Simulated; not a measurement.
**C2H5BSi: geometry relaxation (part 2 of 2)**

C2H5BSi; RKS PBE0-D4/def2-TZVP.

Geometry of the input (Å):
```
B  -0.2867  1.9587  -0.7679
C  0.3313  0.6470  -1.2048
Si 0.2664  -0.4498  0.1348
C  0.1560  -1.4445  1.5127
H  -0.3423  2.9166  -1.5211
H  -0.7397  2.0713  0.3644
H  0.9445  -1.4363  2.2808
H  0.7767  0.3965  -2.1795
H  -0.7224  -2.0875  1.6758
```

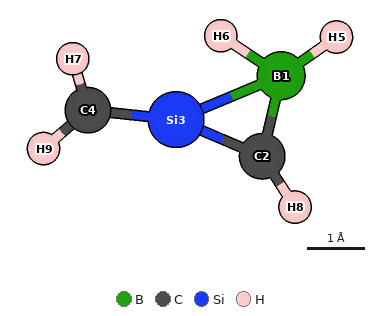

The geometry at step 20 of the log (ball-and-stick view, seen at a tilt; atoms are numbered from 1 in the order of the input).

### Trajectory as extended XYZ, continued
```
9
Properties=species:S:1:pos:R:3:forces:R:3 step=9 energy=-10700.38758
B    -0.2686    1.8800   -0.7434    0.0438  -0.0364  -0.0381
C     0.3655    0.6182   -1.2479   -0.0140   0.0382   0.0155
Si    0.2526   -0.3847    0.1253   -0.0074   0.0225  -0.0177
C     0.1427   -1.3777    1.4769   -0.0016  -0.0307  -0.0114
H    -0.3875    2.8749   -1.4005   -0.0078  -0.0047   0.0108
H    -0.6780    1.8907    0.3970   -0.0103   0.0024   0.0046
H     0.9050   -1.3553    2.2445    0.0128   0.0054   0.0246
H     0.7942    0.3999   -2.2157   -0.0097  -0.0004   0.0084
H    -0.7423   -1.9740    1.6587   -0.0058   0.0037   0.0034
9
Properties=species:S:1:pos:R:3:forces:R:3 step=10 energy=-10700.38805
B    -0.2645    1.8745   -0.7434    0.0044  -0.0047  -0.0085
C     0.3695    0.6173   -1.2525   -0.0018   0.0003   0.0028
Si    0.2487   -0.3757    0.1269   -0.0038   0.0178  -0.0038
C     0.1455   -1.3801    1.4718    0.0053  -0.0100  -0.0003
H    -0.3931    2.8739   -1.3908   -0.0004   0.0012   0.0032
H    -0.6717    1.8765    0.3993   -0.0036   0.0002   0.0056
H     0.9002   -1.3465    2.2475   -0.0008  -0.0001   0.0005
H     0.7941    0.3992   -2.2216    0.0022  -0.0059  -0.0006
H    -0.7451   -1.9671    1.6579   -0.0014   0.0012   0.0012
9
Properties=species:S:1:pos:R:3:forces:R:3 step=11 energy=-10700.38841
B    -0.2602    1.8626   -0.7432   -0.0147   0.0290   0.0074
C     0.3762    0.6139   -1.2639    0.0012  -0.0267   0.0133
Si    0.2417   -0.3580    0.1291    0.0011   0.0120   0.0034
C     0.1466   -1.3766    1.4660    0.0118   0.0040  -0.0012
H    -0.4024    2.8736   -1.3699    0.0029  -0.0096   0.0061
H    -0.6614    1.8447    0.4048    0.0027  -0.0054  -0.0034
H     0.8955   -1.3341    2.2480   -0.0195  -0.0001  -0.0212
H     0.7989    0.3973   -2.2336    0.0062  -0.0088  -0.0049
H    -0.7512   -1.9514    1.6577    0.0084   0.0057   0.0004
9
Properties=species:S:1:pos:R:3:forces:R:3 step=12 energy=-10700.38920
B    -0.2508    1.8394   -0.7402   -0.0291   0.0497  -0.0300
C     0.3886    0.6059   -1.2873   -0.0159  -0.0303   0.0634
Si    0.2305   -0.3254    0.1311    0.0001   0.0336  -0.0161
C     0.1478   -1.3667    1.4541    0.0030   0.0072   0.0113
H    -0.4198    2.8730   -1.3258    0.0149  -0.0575   0.0409
H    -0.6410    1.7778    0.4171    0.0199  -0.0088  -0.0229
H     0.8832   -1.3043    2.2484   -0.0260  -0.0032  -0.0354
H     0.8074    0.3922   -2.2585    0.0091  -0.0017  -0.0057
H    -0.7622   -1.9199    1.6561    0.0242   0.0109  -0.0056
9
Properties=species:S:1:pos:R:3:forces:R:3 step=13 energy=-10700.39008
B    -0.2491    1.8311   -0.7413   -0.0060   0.0390  -0.0269
C     0.3914    0.6029   -1.2946   -0.0088  -0.0330   0.0480
Si    0.2230   -0.3095    0.1341    0.0013   0.0291  -0.0131
C     0.1461   -1.3597    1.4511    0.0122   0.0013   0.0035
H    -0.4251    2.8719   -1.3094    0.0056  -0.0405   0.0337
H    -0.6310    1.7530    0.4197    0.0029  -0.0064  -0.0068
H     0.8806   -1.2952    2.2461   -0.0285   0.0009  -0.0286
H     0.8120    0.3894   -2.2648    0.0050  -0.0023  -0.0100
H    -0.7642   -1.9119    1.6540    0.0165   0.0120   0.0001
9
Properties=species:S:1:pos:R:3:forces:R:3 step=14 energy=-10700.39028
B    -0.2270    1.7681   -0.7422    0.0461   0.2170  -0.2998
C     0.4167    0.5784   -1.3511   -0.0941  -0.0212   0.3074
Si    0.1794   -0.2035    0.1492    0.0601  -0.0409  -0.1510
C     0.1436   -1.3217    1.4198    0.0400   0.0053   0.0111
H    -0.4662    2.8640   -1.1809    0.0199  -0.1939   0.1461
H    -0.5670    1.5698    0.4419   -0.0285   0.0312   0.0034
H     0.8492   -1.2147    2.2364   -0.0089   0.0024   0.0021
H     0.8375    0.3700   -2.3200   -0.0077   0.0134  -0.0254
H    -0.7825   -1.8383    1.6419   -0.0270  -0.0132   0.0061
9
Properties=species:S:1:pos:R:3:forces:R:3 step=15 energy=-10700.39355
B    -0.2277    1.7952   -0.7547   -0.0098  -0.1837   0.1591
C     0.4074    0.5844   -1.3330   -0.0110  -0.0123   0.0023
Si    0.1944   -0.2388    0.1463   -0.0181   0.1055  -0.0914
C     0.1503   -1.3411    1.4289    0.0002   0.0155  -0.0031
H    -0.4542    2.8744   -1.2039    0.0115   0.0741  -0.0746
H    -0.5867    1.6224    0.4228   -0.0023   0.0228   0.0169
H     0.8512   -1.2308    2.2485    0.0021  -0.0020  -0.0001
H     0.8230    0.3716   -2.3046    0.0195  -0.0172   0.0003
H    -0.7741   -1.8654    1.6448    0.0080  -0.0027  -0.0094
9
Properties=species:S:1:pos:R:3:forces:R:3 step=16 energy=-10700.39517
B    -0.2315    1.7883   -0.7461    0.0050   0.0343   0.0232
C     0.3992    0.5818   -1.3360   -0.0054  -0.0450   0.0487
Si    0.1885   -0.2380    0.1424    0.0027   0.0073  -0.0037
C     0.1505   -1.3360    1.4287    0.0060   0.0056   0.0053
H    -0.4390    2.8690   -1.2095    0.0004   0.0247  -0.0107
H    -0.5912    1.6352    0.4335    0.0112  -0.0470  -0.0446
H     0.8494   -1.2214    2.2501   -0.0223   0.0033  -0.0127
H     0.8237    0.3709   -2.3043   -0.0174   0.0106   0.0004
H    -0.7659   -1.8779    1.6362    0.0198   0.0062  -0.0058
9
Properties=species:S:1:pos:R:3:forces:R:3 step=17 energy=-10700.40652
B    -0.2150    1.7841   -0.7442    0.0537  -0.0017  -0.1290
C     0.3442    0.5572   -1.3585   -0.0043   0.0762  -0.1491
Si    0.1598   -0.2133    0.1459   -0.0526  -0.0734   0.0536
C     0.1708   -1.3154    1.4302    0.0607   0.0196   0.1376
H    -0.3458    2.9025   -1.1558    0.0227  -0.0897   0.0995
H    -0.6012    1.5740    0.4206   -0.0461   0.0807   0.1033
H     0.7881   -1.1143    2.3028   -0.1224  -0.0095  -0.0686
H     0.7784    0.3518   -2.3226   -0.0008  -0.0099  -0.0211
H    -0.6955   -1.9548    1.5767    0.0890   0.0077  -0.0262
9
Properties=species:S:1:pos:R:3:forces:R:3 step=18 energy=-10700.44661
B    -0.1899    1.7674   -0.7356    0.0896  -0.0433  -0.1307
C     0.2929    0.5340   -1.3989   -0.1449   0.1327  -0.0017
Si    0.1284   -0.2200    0.1208   -0.0620   0.0262   0.0858
C     0.1849   -1.2820    1.4379   -0.1288  -0.1433   0.3727
H    -0.2486    2.9108   -1.0765    0.0627  -0.0171   0.0067
H    -0.5942    1.5745    0.4341    0.0486  -0.1732   0.0114
H     0.6664   -0.9705    2.3700   -0.2419  -0.0863  -0.2830
H     0.7179    0.3301   -2.3683   -0.0184   0.0230   0.0177
H    -0.5741   -2.0724    1.5113    0.3951   0.2814  -0.0788
9
Properties=species:S:1:pos:R:3:forces:R:3 step=19 energy=-10700.53084
B    -0.1632    1.7469   -0.7310    0.2051  -0.0821  -0.3862
C     0.2277    0.5078   -1.4380   -0.1555   0.3459   0.2024
Si    0.0748   -0.1999    0.1130   -0.0113   0.0056   0.1042
C     0.1850   -1.2350    1.4530   -0.1597   0.0444  -0.0933
H    -0.1484    2.9169   -0.9963    0.0349  -0.1785   0.0798
H    -0.5662    1.5199    0.4463    0.0333  -0.1891   0.0885
H     0.5199   -0.8463    2.4076   -0.1528  -0.0519   0.0334
H     0.6652    0.3101   -2.4012   -0.0696  -0.0157  -0.0464
H    -0.4111   -2.1484    1.4417    0.2755   0.1214   0.0178
9
Properties=species:S:1:pos:R:3:forces:R:3 step=20 energy=-10700.60188
B    -0.1238    1.7312   -0.7369    0.2161  -0.0507  -0.5808
C     0.1886    0.4943   -1.4682   -0.1237   0.4291   0.3020
Si    0.0302   -0.1606    0.1158    0.0911  -0.2945   0.0774
C     0.1664   -1.1814    1.4686   -0.3896  -0.4415  -0.0653
H    -0.0837    2.9157   -0.9252   -0.0206  -0.2392   0.1231
H    -0.5116    1.4531    0.4584    0.0196   0.0264   0.2152
H     0.3631   -0.7502    2.4533   -0.2640  -0.3027  -0.2489
H     0.5966    0.2850   -2.4410   -0.0901  -0.0399  -0.0439
H    -0.2420   -2.2149    1.3701    0.5611   0.9129   0.2213
9
Properties=species:S:1:pos:R:3:forces:R:3 step=21 energy=-10700.65864
B    -0.1017    1.7367   -0.7478    0.1708  -0.2227  -0.1326
C     0.1604    0.4975   -1.4692    0.0167   0.1601  -0.1655
Si    0.0227   -0.1746    0.1094   -0.0160   0.1837   0.1338
C     0.1561   -1.1698    1.4761   -0.3429  -0.6100   0.3538
H    -0.0441    2.9112   -0.9235   -0.0639   0.0110   0.0377
H    -0.4290    1.4901    0.4903    0.0825  -0.2353   0.0949
H     0.1687   -0.7228    2.4884   -0.1030  -0.5240  -0.7062
H     0.5091    0.2680   -2.4633   -0.0979  -0.0069   0.0620
H    -0.0585   -2.2643    1.3347    0.3537   1.2441   0.3220
9
Properties=species:S:1:pos:R:3:forces:R:3 step=22 energy=-10700.74355
B    -0.0568    1.7065   -0.7486   -0.0702   0.1731   0.2474
C     0.1934    0.5020   -1.5073    0.0772  -0.0086  -0.0960
Si    0.0437   -0.1917    0.0674    0.0608   0.2429   0.1999
C     0.0893   -1.1381    1.4643   -0.1383  -0.5077   0.2050
H    -0.1482    2.8902   -0.8524    0.0638  -0.0941   0.0213
H    -0.2589    1.4077    0.5546    0.0546  -0.0934  -0.3908
H     0.0605   -0.6637    2.4467   -0.0925  -0.2171  -0.2860
H     0.4639    0.2898   -2.5266   -0.1334  -0.0548  -0.0032
H    -0.0033   -2.2309    1.3968    0.1780   0.5597   0.1025
9
Properties=species:S:1:pos:R:3:forces:R:3 step=23 energy=-10700.76660
B     0.0016    1.7172   -0.7379   -0.1738  -0.0935  -0.3331
C     0.2012    0.5075   -1.5092   -0.0023   0.0240  -0.3152
Si    0.0799   -0.1671    0.0801   -0.0040  -0.2791   0.1121
C     0.0324   -1.1293    1.4721    0.1173  -0.5435  -0.1580
H    -0.1148    2.8965   -0.8221    0.0339  -0.0186   0.0381
H    -0.2050    1.3748    0.5165    0.0692   0.3153   0.3423
H    -0.1334   -0.6797    2.4434    0.0093  -0.0758  -0.0401
H     0.3351    0.2692   -2.5569    0.0719   0.0445   0.2902
H     0.1866   -2.2171    1.4090   -0.1215   0.6267   0.0638
9
Properties=species:S:1:pos:R:3:forces:R:3 step=24 energy=-10700.75492 accepted=F
B    -0.0302    1.7005   -0.7581    0.0342   0.3172  -0.1621
C     0.2030    0.4836   -1.4896   -0.0049  -0.0690   0.0792
Si    0.0733   -0.1278    0.1230    0.0602   0.2472  -0.6642
C     0.0611   -1.1274    1.4551   -0.1243  -0.1668   0.7054
H    -0.1543    2.8662   -0.8204   -0.0259   0.3802  -0.2171
H    -0.1448    1.4864    0.5312   -0.0106  -0.4295   0.2388
H    -0.1378   -0.7268    2.4403    0.0396  -0.1242   0.0306
H     0.3599    0.2112   -2.5154   -0.0086  -0.0076  -0.0648
H     0.1534   -2.1939    1.3288    0.0402  -0.1475   0.0542
9
Properties=species:S:1:pos:R:3:forces:R:3 step=25 energy=-10700.79319
B    -0.0214    1.7198   -0.7516   -0.0256  -0.0267  -0.1483
C     0.1988    0.5023   -1.5025    0.0103   0.0496  -0.0993
Si    0.0826   -0.1574    0.0935   -0.0079  -0.0679   0.0556
C     0.0359   -1.1382    1.4685    0.0205  -0.1456  -0.0365
H    -0.1382    2.8984   -0.8432    0.0074  -0.0114  -0.0035
H    -0.1646    1.4203    0.5342    0.0141   0.0360   0.1214
H    -0.1319   -0.7090    2.4478    0.0094  -0.0497  -0.0191
H     0.3533    0.2503   -2.5389    0.0019   0.0149   0.1042
H     0.1692   -2.2146    1.3871   -0.0300   0.2009   0.0254
9
Properties=species:S:1:pos:R:3:forces:R:3 step=26 energy=-10700.79584
B    -0.0275    1.7237   -0.7619    0.0036   0.0082   0.0084
C     0.2035    0.5026   -1.4971    0.0075  -0.0144  -0.0380
Si    0.0835   -0.1487    0.1026    0.0007   0.0299   0.0464
C     0.0309   -1.1399    1.4684    0.0048  -0.0236   0.0027
H    -0.1544    2.8994   -0.8577    0.0044   0.0263  -0.0167
H    -0.1471    1.4397    0.5401   -0.0094  -0.0318   0.0206
H    -0.1236   -0.7321    2.4579   -0.0061  -0.0083  -0.0116
H     0.3605    0.2378   -2.5267   -0.0078  -0.0054  -0.0153
H     0.1578   -2.2106    1.3693    0.0022   0.0192   0.0036
9
Properties=species:S:1:pos:R:3:forces:R:3 step=27 energy=-10700.79583 accepted=F
B    -0.0253    1.7252   -0.7611    0.0054   0.0156  -0.0755
C     0.1988    0.5008   -1.4957   -0.0055   0.0308   0.0743
Si    0.0812   -0.1401    0.1099    0.0025  -0.0614  -0.0209
C     0.0361   -1.1402    1.4695   -0.0091   0.0226  -0.0068
H    -0.1420    2.9021   -0.8679   -0.0068  -0.0045   0.0243
H    -0.1522    1.4420    0.5451    0.0046   0.0127  -0.0187
H    -0.1397   -0.7422    2.4588    0.0083  -0.0069   0.0141
H     0.3530    0.2323   -2.5252    0.0015   0.0026   0.0042
H     0.1737   -2.2079    1.3616   -0.0010  -0.0114   0.0051
9
Properties=species:S:1:pos:R:3:forces:R:3 step=28 energy=-10700.79622
B    -0.0263    1.7254   -0.7627    0.0019   0.0093  -0.0150
C     0.2021    0.5020   -1.4960   -0.0012   0.0024   0.0068
Si    0.0829   -0.1445    0.1067    0.0002   0.0005   0.0104
C     0.0330   -1.1405    1.4691   -0.0015   0.0025  -0.0003
H    -0.1493    2.9021   -0.8633    0.0009   0.0003   0.0028
H    -0.1498    1.4409    0.5420   -0.0012  -0.0061   0.0015
H    -0.1302   -0.7384    2.4592   -0.0008  -0.0031  -0.0002
H     0.3568    0.2346   -2.5255   -0.0006  -0.0026  -0.0065
H     0.1644   -2.2096    1.3656    0.0024  -0.0031   0.0005
9
Properties=species:S:1:pos:R:3:forces:R:3 step=29 energy=-10700.79626
B    -0.0258    1.7268   -0.7647    0.0011  -0.0054  -0.0046
C     0.2015    0.5016   -1.4951   -0.0004   0.0062  -0.0033
Si    0.0822   -0.1422    0.1088   -0.0006  -0.0003   0.0051
C     0.0329   -1.1406    1.4696   -0.0006   0.0004  -0.0003
H    -0.1478    2.9036   -0.8646   -0.0001   0.0004   0.0007
H    -0.1506    1.4426    0.5414    0.0000  -0.0003   0.0020
H    -0.1316   -0.7424    2.4610    0.0002  -0.0003  -0.0009
H     0.3560    0.2318   -2.5242    0.0000  -0.0005   0.0009
H     0.1669   -2.2092    1.3628    0.0004  -0.0002   0.0004
9
Properties=species:S:1:pos:R:3:forces:R:3 step=30 energy=-10700.79626
B    -0.0258    1.7269   -0.7650    0.0001  -0.0007  -0.0014
C     0.2015    0.5018   -1.4952    0.0002  -0.0011   0.0011
Si    0.0821   -0.1419    0.1090    0.0000   0.0018  -0.0013
C     0.0327   -1.1406    1.4696   -0.0002  -0.0008   0.0008
H    -0.1479    2.9038   -0.8643    0.0000   0.0001   0.0001
H    -0.1504    1.4427    0.5415    0.0001  -0.0006   0.0000
H    -0.1317   -0.7427    2.4611    0.0001   0.0000  -0.0008
H     0.3560    0.2311   -2.5242   -0.0004   0.0011   0.0013
H     0.1672   -2.2092    1.3626    0.0000   0.0003   0.0002
```

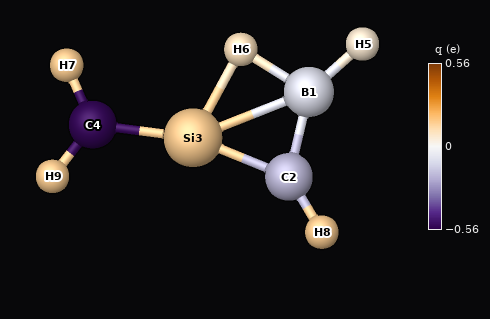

Mulliken charges, as the colour of each atom (ball-and-stick view, seen on its broad side; atoms are numbered from 1 in the order of the input). By element: B −0.08, C −0.53 to −0.18, Si +0.16 and H +0.06 to +0.16 e.

### Key numbers

| quantity | value |
| --- | --- |
| outcome | converged |
| total energy | −10700.7963 eV |
| mean-field energy | −10700.6539 eV |
| dispersion energy | −0.1424 eV |
| SCF solution under orbital rotations | stable |
| largest force (length of the vector) at the end | 0.002 eV/Å |
| dipole moment | 0.68 D |
| wall time | 88 s (CPU time 2.8 min) |
| peak memory | 0.32 GiB |

Hardware: 2 threads of Arm Neoverse V2. The host was shared with other jobs. The program was a development build.
